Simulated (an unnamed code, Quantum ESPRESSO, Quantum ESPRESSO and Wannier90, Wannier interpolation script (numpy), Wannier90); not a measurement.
# free-standing square Co monolayer, spacing 2.65 A: intrinsic Hall effects

Aim: the intrinsic anomalous Hall and Nernst conductivities of free-standing square Co monolayer, spacing 2.65 A, and how far they are converged.

Calculated with Quantum ESPRESSO and Wannier90; PBE, plane waves, spinors with spin–orbit coupling; Wannier interpolation.

## Step 1: The structure

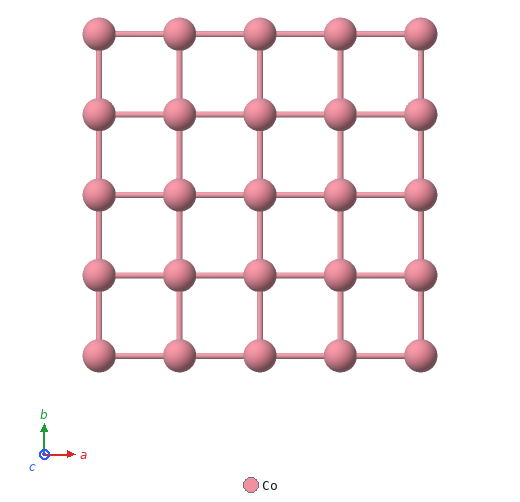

The starting structure, seen from above (cobalt pink). 4×4×1 cells are drawn. Some periodic images of atoms are drawn too.

The cell holds 1 atom: 1 Co. Cell: a = 2.650 Å, b = 2.650 Å, c = 14.000 Å, α = 90.0°, β = 90.0°, γ = 90.0°. model lattice. Vacuum lies along c.

 

## Step 2: The state with spin–orbit coupling

Without spin–orbit coupling the anomalous Hall conductivity of a collinear magnet vanishes, so the run uses two-component states. It also sets the energy scale for the windows of the Wannier step. With the coupling on, the direction of the moments lowers the symmetry and decides which components may be finite.

Starting order: parallel moments, majority spin along (0.00, 0.00, 1.00).

Contents of scf.in:

```
&control
  calculation = 'scf', prefix = 'w', outdir = './tmp', pseudo_dir = './pseudo'
/
&system
  ibrav = 0, nat = 1, ntyp = 1
  ecutwfc = 82
  occupations = 'smearing', smearing = 'fd', degauss = 0.003675
  nbnd = 29
  noncolin = .true., lspinorb = .true.
  starting_magnetization(1) = 0.176, angle1(1) = 0.0000, angle2(1) = 0.0000
/
&electrons
  conv_thr = 1e-09, mixing_beta = 0.4, mixing_mode = 'plain', electron_maxstep = 100
/
CELL_PARAMETERS angstrom
 2.65000000 0.00000000 0.00000000
 0.00000000 2.65000000 0.00000000
 0.00000000 0.00000000 14.00000000
ATOMIC_SPECIES
 Co 1.0 Co.upf
ATOMIC_POSITIONS crystal
 Co 0.00000000 0.00000000 0.50000000
K_POINTS automatic
 8 8 1 0 0 0
```

On the command line:

```console
$ OMP_NUM_THREADS=1 mpirun -n 4 pw.x -nk 4 -in scf.in > scf.out
```

Log:

```text
[excerpt: banner, timings and solver notes left out]
Program PWSCF v.7.5 starts
     bravais-lattice index     =            0
     lattice parameter (alat)  =       5.0078  a.u.
     unit-cell volume          =     663.4625 (a.u.)^3
     number of atoms/cell      =            1
     number of atomic types    =            1
     number of electrons       =        17.00
     number of Kohn-Sham states=           29
     kinetic-energy cutoff     =      82.0000  Ry
     charge density cutoff     =     328.0000  Ry
     scf convergence threshold =      1.0E-09
     mixing beta               =       0.4000
     number of iterations used =            8  plain     mixing
     Exchange-correlation= PBE
                           (   1   4   3   4   0   0   0)
     Noncollinear calculation with spin-orbit
     celldm(1)=   5.007774  celldm(2)=   0.000000  celldm(3)=   0.000000
     celldm(4)=   0.000000  celldm(5)=   0.000000  celldm(6)=   0.000000
     crystal axes: (cart. coord. in units of alat)
               a(1) = (   1.000000   0.000000   0.000000 )
               a(2) = (   0.000000   1.000000   0.000000 )
               a(3) = (   0.000000   0.000000   5.283019 )
     reciprocal axes: (cart. coord. in units 2 pi/alat)
               b(1) = (  1.000000  0.000000  0.000000 )
               b(2) = (  0.000000  1.000000  0.000000 )
               b(3) = (  0.000000  0.000000  0.189286 )
     PseudoPot. # 1 for Co read from file:
     ./pseudo/Co.upf
     Pseudo is Norm-conserving + core correction, Zval = 17.0
     Generated using ONCVPSP code by D. R. Hamann
     atomic species   valence    mass     pseudopotential
     Co               17.00     1.00000     Co( 1.00)
     16 Sym. Ops., with inversion, found
   Cartesian axes
     site n.     atom                  positions (alat units)
         1        Co     tau(   1) = (   0.0000000   0.0000000   2.6415094  )
     number of k points=    15  Fermi-Dirac smearing, width (Ry)=  0.0037
                       cart. coord. in units 2pi/alat
        k(    1) = (   0.0000000   0.0000000   0.0000000), wk =   0.0156250
        k(    2) = (   0.0000000   0.1250000   0.0000000), wk =   0.0625000
        k(    3) = (   0.0000000   0.2500000   0.0000000), wk =   0.0625000
        k(    4) = (   0.0000000   0.3750000   0.0000000), wk =   0.0625000
        k(    5) = (   0.0000000  -0.5000000   0.0000000), wk =   0.0312500
        k(    6) = (   0.1250000   0.1250000   0.0000000), wk =   0.0625000
        k(    7) = (   0.1250000   0.2500000   0.0000000), wk =   0.1250000
        k(    8) = (   0.1250000   0.3750000   0.0000000), wk =   0.1250000
[... cut ...]
          k = 0.2500-0.5000 0.0000 (  8302 PWs)   bands (ev):
   -97.8360 -95.6865 -61.9711 -61.7232 -60.4889 -59.1706 -58.7136 -58.2742
    -4.8130  -4.4778  -4.4046  -3.9357  -3.5099  -2.6886  -2.6512  -2.1278
    -1.9961  -1.3258   1.2054   1.5202   1.6553   2.3803   5.4663   5.9419
     7.3000   7.3162   8.7533   8.8446   8.9040
          k = 0.3750 0.3750 0.0000 (  8326 PWs)   bands (ev):
   -97.8345 -95.6849 -61.9774 -61.7228 -60.4971 -59.1769 -58.7127 -58.2835
    -5.0743  -4.3171  -4.2947  -4.2012  -3.0527  -2.9783  -2.4807  -2.3181
    -1.3295  -1.3099   0.4711   0.8862   5.0540   5.2838   5.5791   5.9333
     7.8532   8.1381   8.2785   8.5960   9.4310
          k = 0.3750-0.5000 0.0000 (  8348 PWs)   bands (ev):
   -97.8334 -95.6837 -61.9820 -61.7227 -60.5027 -59.1818 -58.7123 -58.2896
    -5.1948  -4.3781  -4.2532  -4.2092  -3.0683  -2.8294  -2.5343  -2.3291
    -1.2717  -1.0482   2.7672   2.8609   3.0465   3.1901   7.2044   7.7547
     8.7407   8.7723   8.7874   9.4690   9.6454
          k =-0.5000-0.5000 0.0000 (  8340 PWs)   bands (ev):
   -97.8323 -95.6826 -61.9866 -61.7224 -60.5082 -59.1866 -58.7115 -58.2957
    -5.3331  -4.3621  -4.2893  -4.2087  -3.2124  -2.5465  -2.4997  -2.4055
    -1.2001  -0.6297   3.8527   3.9321   3.9742   4.0506   6.8651   7.8318
     8.1745   8.5466   8.6984   9.4684  10.4961
     the Fermi energy is    -1.7971 ev
!    total energy              =    -305.85873832 Ry
     estimated scf accuracy    <          2.9E-10 Ry
     smearing contrib. (-TS)   =      -0.00101411 Ry
     internal energy E=F+TS    =    -305.85772421 Ry
     The total energy is F=E-TS. E is the sum of the following terms:
     one-electron contribution =    -687.02959280 Ry
     hartree contribution      =     342.82550056 Ry
     xc contribution           =     -55.84253391 Ry
     ewald contribution        =      94.18890194 Ry
     total magnetization       =    -0.00    -0.00     2.15 Bohr mag/cell
     absolute magnetization    =     2.31 Bohr mag/cell
     convergence has been achieved in  14 iterations
     XML data file, charge density, pseudopotentials, collected wavefunctions
     Called by init_run:
     Called by electrons:
     Called by c_bands:
     Called by *egterg:
     Called by h_psi:
                                        0.00s GPU  (     217 calls)
     General routines
     Parallel routines
=------------------------------------------------------------------------------=
   JOB DONE.
=------------------------------------------------------------------------------=
=------------------------------------------------------------------------------=
   JOB DONE.
=------------------------------------------------------------------------------=
```

Elapsed: 24 s, on 4 MPI ranks of AMD EPYC 9B14 (Zen 4), shared host.

Read from the output:

- Fermi energy: -1.797 eV
- magnetization: 0, 0, 2.15 μB
- absolute magnetization: 2.31 μB

Spin moment in the sphere by atom:

```tsv
atom	x (μB)	y (μB)	z (μB)	size
Co1	0.00	0.00	2.19	2.19
```

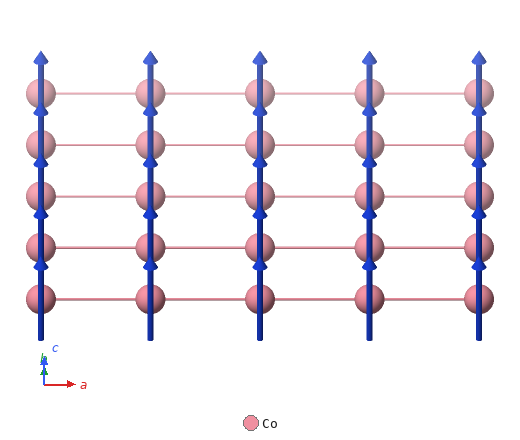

Spin moment in the sphere as arrows, the longest 2.19 μB. 4×4×1 cells are drawn. Some periodic images of atoms are drawn too.

The run ends ferromagnetic, in the typed pattern.

## Step 3: Reference path

A path that lies mostly off the mesh serves as the test of the interpolation.

Contents of bands.in:

```
&control
  calculation = 'bands', prefix = 'w', outdir = './tmp', pseudo_dir = './pseudo', verbosity = 'low'
/
&system
  ibrav = 0, nat = 1, ntyp = 1
  ecutwfc = 82
  occupations = 'smearing', smearing = 'fd', degauss = 0.003675
  nbnd = 29
  noncolin = .true., lspinorb = .true.
  starting_magnetization(1) = 0.176, angle1(1) = 0.0000, angle2(1) = 0.0000
/
&electrons
  conv_thr = 1e-09, mixing_beta = 0.4, mixing_mode = 'plain', electron_maxstep = 100, diago_full_acc = .true.
/
CELL_PARAMETERS angstrom
 2.65000000 0.00000000 0.00000000
 0.00000000 2.65000000 0.00000000
 0.00000000 0.00000000 14.00000000
ATOMIC_SPECIES
 Co 1.0 Co.upf
ATOMIC_POSITIONS crystal
 Co 0.00000000 0.00000000 0.50000000
K_POINTS crystal_b
4
 0.00000000 0.00000000 0.00000000 10
 0.00000000 0.50000000 0.00000000 10
 0.50000000 0.50000000 0.00000000 10
 0.00000000 0.00000000 0.00000000 10
```

On the command line:

```console
$ OMP_NUM_THREADS=1 mpirun -n 4 pw.x -nk 4 -in bands.in > bands.out
```

Log:

```text
[excerpt: banner, timings and solver notes left out]
[banner, memory and clock lines left out]
     bravais-lattice index     =            0
     lattice parameter (alat)  =       5.0078  a.u.
     unit-cell volume          =     663.4625 (a.u.)^3
     number of atoms/cell      =            1
     number of atomic types    =            1
     number of electrons       =        17.00
     number of Kohn-Sham states=           29
     kinetic-energy cutoff     =      82.0000  Ry
     charge density cutoff     =     328.0000  Ry
     Exchange-correlation= PBE
[...]
-2.0900  -1.6830  -1.5298  -0.7539  -0.6694  -0.5344   2.3828   2.3890
     3.4498   3.5284   3.9199   3.9933   6.9505
          k = 0.0000 0.0000 0.0000 (  8301 PWs)   bands (ev):
   -97.8468 -95.6981 -61.9226 -61.7254 -60.4307 -59.1187 -58.7195 -58.2105
    -6.4606  -6.1602  -4.8501  -4.6505  -3.6097  -3.5352  -3.4730  -3.3201
    -2.1181  -1.5552  -1.4762  -0.9094  -0.7887  -0.6321   2.2802   2.2846
     3.3355   3.4169   3.8171   3.8933   6.8367
     XML data file, pseudopotentials, collected wavefunctions
                                        0.00s GPU  (     405 calls)
                                        0.00s GPU  (     405 calls)
```

It took 24 s on 4 MPI ranks.

## Step 4: Non-self-consistent run

This interface needs every point of a uniform mesh, without symmetry, and many empty states for the outer window.

Contents of nscf.in:

```
&control
  calculation = 'nscf', prefix = 'w', outdir = './tmp', pseudo_dir = './pseudo', verbosity = 'low'
/
&system
  ibrav = 0, nat = 1, ntyp = 1
  ecutwfc = 82
  occupations = 'smearing', smearing = 'fd', degauss = 0.003675
  nbnd = 89
  noncolin = .true., lspinorb = .true.
  starting_magnetization(1) = 0.176, angle1(1) = 0.0000, angle2(1) = 0.0000
  nosym = .true., noinv = .true.
/
&electrons
  conv_thr = 1e-09, mixing_beta = 0.4, mixing_mode = 'plain', electron_maxstep = 100, diago_full_acc = .true.
/
CELL_PARAMETERS angstrom
 2.65000000 0.00000000 0.00000000
 0.00000000 2.65000000 0.00000000
 0.00000000 0.00000000 14.00000000
ATOMIC_SPECIES
 Co 1.0 Co.upf
ATOMIC_POSITIONS crystal
 Co 0.00000000 0.00000000 0.50000000
K_POINTS crystal
25
 0.0000000000 0.0000000000 0.0000000000 0.04000000
 0.0000000000 0.2000000000 0.0000000000 0.04000000
 0.0000000000 0.4000000000 0.0000000000 0.04000000
 ... (the rest of the uniform mesh)
```

On the command line:

```console
$ OMP_NUM_THREADS=1 mpirun -n 4 pw.x -nk 4 -in nscf.in > nscf.out
```

Log:

```text
[excerpt: banner, timings and solver notes left out]
[banner, memory and clock lines left out]
     bravais-lattice index     =            0
     lattice parameter (alat)  =       5.0078  a.u.
     unit-cell volume          =     663.4625 (a.u.)^3
     number of atoms/cell      =            1
     number of atomic types    =            1
     number of electrons       =        17.00
     number of Kohn-Sham states=           89
     kinetic-energy cutoff     =      82.0000  Ry
     charge density cutoff     =     328.0000  Ry
[...]
20.6670  20.6864  20.9833  20.9927  21.5162  21.5435  21.5683  21.5704
    21.5821  21.5893  21.6053  21.7391  22.7297  22.9588  25.6730  25.8410
    26.4795  26.5221  26.5605  26.5873  26.6824  26.7425  26.8218  26.9414
    26.9677  27.0249  28.3117  28.4810  28.9112  28.9138  29.4204  29.4714
    30.1655
     the Fermi energy is    -1.7709 ev
     (compare with:    -1.7971 eV, computed in scf)
     XML data file, pseudopotentials, collected wavefunctions
                                        0.00s GPU  (     612 calls)
                                        0.00s GPU  (     612 calls)
```

The job ended after 91 s (4 MPI ranks; 6.1 min of CPU time).

## Step 5: Overlaps, projections and spin matrices

Overlaps between neighbouring points give spreads and the position operator; the spin matrices serve the spin current.

Contents of pw2wan.in:

```
&inputpp
  outdir = './tmp', prefix = 'w', seedname = 'w'
  write_mmn = .true., write_amn = .true., write_spn = .true., spn_formatted = .true.
/
```

On the command line:

```console
$ OMP_NUM_THREADS=1 mpirun -n 4 pw2wannier90.x -in pw2wan.in > pw2wannier90.out
```

Log:

```text
[excerpt: banner, timings and solver notes left out]
[banner, memory and clock lines left out]
     Reading nscf_save data
     ./tmp/w.save/
     IMPORTANT: XC functional enforced from input :
     Exchange-correlation= PBE
                           (   1   4   3   4   0   0   0)
     Any further DFT definition will be discarded
     Please, verify this is what you really want
     Reading collected, re-writing distributed wavefunctions
      Spin CASE ( non-collinear )
  Wannier mode is: standalone
  -----------------
  *** Reading nnkp
  -----------------
[...]
0.000000    0.000000    2.641509  1  1  1    1.000000
[... cut ...]
  *** Compute  A projections
  Number of local k points =       25
  AMN calculated
  ---------------
  *** Compute  M
  ---------------
  Number of local k points =       25
  MMN calculated
  ------------------
  *** Compute  Spin
  ------------------
  Number of local k points =       25
  SPIN calculated
  *** Orbital terms are not computed
  *** SHC terms are not computed
  ----------------
  *** Write bands
  ----------------
  *** Plot info is not printed
  *** Parity info is not printed
  ------------
  *** Stop pp
  ------------
     Internal routines:
     Internal routines:
```

Wall time 17 s (4 MPI ranks).

## Step 6: A variant

This run tests a mistake that is easy to make.

Contents of w.win:

```
num_wann = 18
num_bands = 81
exclude_bands = 1-8
dis_win_max = -0.8
dis_froz_max = -1.8
dis_num_iter = 40
dis_conv_tol = 1e-7
dis_mix_ratio = 0.8
num_iter = 0
conv_tol = 1e-6
conv_window = 4
num_print_cycles = 50
guiding_centres = true
spinors = true
spn_formatted = true
write_u_matrices = true
begin projections
f=0.000000,0.000000,0.500000:s;p;d
end projections
begin unit_cell_cart
ang
 2.65000000 0.00000000 0.00000000
 0.00000000 2.65000000 0.00000000
 0.00000000 0.00000000 14.00000000
end unit_cell_cart
begin atoms_frac
Co 0.00000000 0.00000000 0.50000000
end atoms_frac
mp_grid = 5 5 1
begin kpoints
 0.0000000000 0.0000000000 0.0000000000
 0.0000000000 0.2000000000 0.0000000000
 0.0000000000 0.4000000000 0.0000000000
 ... (the rest of the uniform mesh)
end kpoints
```

On the command line:

```console
$ OMP_NUM_THREADS=1 wannier90.x w > wannier90_bad.out
```

Log:

```text
[excerpt: banners, tables of k-points and intermediate centres left out]
                                    SYSTEM
                                    ------
                              Lattice Vectors (Ang)
                    a_1     2.650000   0.000000   0.000000
                    a_2     0.000000   2.650000   0.000000
                    a_3     0.000000   0.000000  14.000000
                   Unit Cell Volume:      98.31500  (Ang^3)
                        Reciprocal-Space Vectors (Ang^-1)
                    b_1     2.371013   0.000000   0.000000
                    b_2     0.000000   2.371013   0.000000
                    b_3     0.000000   0.000000   0.448799
 *----------------------------------------------------------------------------*
 |   Site       Fractional Coordinate          Cartesian Coordinate (Ang)     |
 +----------------------------------------------------------------------------+
 | co   1   0.00000   0.00000   0.50000   |    0.00000   0.00000   7.00000    |
 *----------------------------------------------------------------------------*
                                ------------
                                K-POINT GRID
                                ------------
[... cut ...]
 +----------------------------------------------------------------------------+
 |                    Distance to Nearest-Neighbour Shells                    |
 |                    ------------------------------------                    |
 |          Shell             Distance (Ang^-1)          Multiplicity         |
 |          -----             -----------------          ------------         |
 +----------------------------------------------------------------------------+
 | The b-vectors are chosen automatically                                     |
 | The following shells are used:                       1,  2                 |
 +----------------------------------------------------------------------------+
 |                        Shell   # Nearest-Neighbours                        |
 |                        -----   --------------------                        |
 |                          1               2                                 |
 |                          2               4                                 |
 +----------------------------------------------------------------------------+
 | Completeness relation is fully satisfied [Eq. (B1), PRB 56, 12847 (1997)]  |
 +----------------------------------------------------------------------------+
 |                  b_k Vectors (Ang^-1) and Weights (Ang^2)                  |
 |                  ----------------------------------------                  |
 |            No.         b_k(x)      b_k(y)      b_k(z)        w_b           |
 |            ---        --------------------------------     --------        |
 +----------------------------------------------------------------------------+
 |                           b_k Directions (Ang^-1)                          |
 |                           -----------------------                          |
 |            No.           x           y           z                         |
 |            ---        --------------------------------                     |
 +----------------------------------------------------------------------------+
 Starting a new Wannier90 calculation ...
 Reading overlaps from w.mmn
 Reading projections from w.amn
 *------------------------------- DISENTANGLE --------------------------------*
 +----------------------------------------------------------------------------+
 |                              Energy  Windows                               |
 |                              ---------------                               |
 |                   Outer:   -6.46057  to   -0.80000  (eV)                   |
 |                   Inner:   -6.46057  to   -1.80000  (eV)                   |
 +----------------------------------------------------------------------------+
 Error at k-point    1 ndimwin 12 num_wann 18
 Exiting.......
 dis_windows: Energy window contains fewer states than number of target WFs
 (rank: 0)
```

The program refused the input before any cycle.

The program's message: “dis_windows: Energy window contains fewer states than number of target WFs”

The fault put into the input: an outer window too narrow for the functions.

The subspace is picked from the outer window, which must hold at least as many states as functions at every k-point. Its top has to go up.

[end of part 1 of 3]

[Logs and program files are shortened in this print: banners, set-up blocks, solver, clock and traceback lines can be left out without a mark of their own.]

[Logs are printed without paths, hosts, clocks, repeated set-up lines and the standing remarks that a program may print on its own settings, such as how far it seeks lower states.]

[Hosts, paths, dates, database ids (printed as entryN), source tags and the programs' standing remarks are cut or masked in the printed files.]

[Where a cell is said to come from a database of computed structures, the database is the Materials Project.]

[Lattice constants of own cells that a recipe calls measured were typed without a cited source.]
